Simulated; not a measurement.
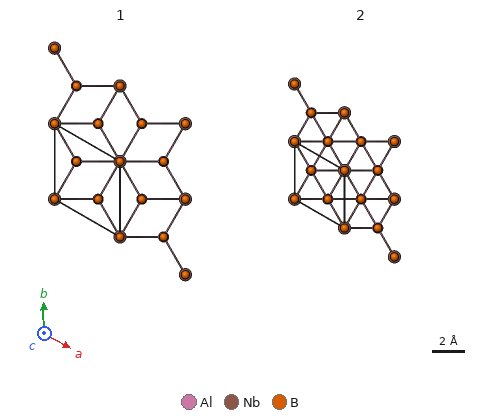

Two geometries of crystalline NbAl₂B₃ (a generated structure, set up in P6/mmm) (coarse preliminary run), drawn at one scale. One is the start of a relaxation, the other its converged end. The picture is a ball-and-stick view of the cell of the calculation, repeated 2 × 2 × 1 with one cell outlined, seen along the c axis.

Theory: DFT PBE, scalar-relativistic, plane waves, PAW. Settings: plane-wave cutoff 420 eV; k-point mesh 6 × 6 × 4; occupations gaussian; smearing width 0.1 eV; no spin polarisation; cell and atoms relaxed; force threshold 0.04 eV/Å; at most 70 steps.

Which of the two is the end point?

Structure 1 is the relaxed one. No atom moves by more than 0.005 Å relative to the cell. Cell: a = b 3.677 → 4.819 Å (+31.1 %), c 6.103 → 4.389 Å (−28.1 %). Volume +23.5 %. Some distances before and after: Al–B 3.052 → 2.195 Å, B–Nb 3.052 → 2.195 Å, Al–Al 2.123 → 2.782 Å, Al–Nb 2.123 → 2.782 Å. New near contacts form: Al–B (3.05 → 2.19 Å). Near contacts open: Al–Al (2.12 → 2.78 Å). The space group stays P6/mmm (No. 191). Over 11 accepted moves (13 points after the start) the energy falls by 1710 meV per atom. All forces vanish by symmetry, so only the cell relaxes. The pressure goes from 60.39 to 0.00 GPa. At 2 points the geometry stayed and the basis and grid were re-selected for the new cell (energy shift of 48.5 meV per atom at most each time).

Timing: the PBE cell relaxation behind this (6 atoms in its input) needed 16 s (wall time) on one thread of Intel Xeon 6975P-C (Granite Rapids), with a peak memory of 0.42 GiB. The command was `dft run input.yaml --threads 1 --pin off --max-ram 2560MiB --backend cpu --events-out ev --progress --plain --runs-dir out`. The host was shared, so the time is rough. The program was a development build.
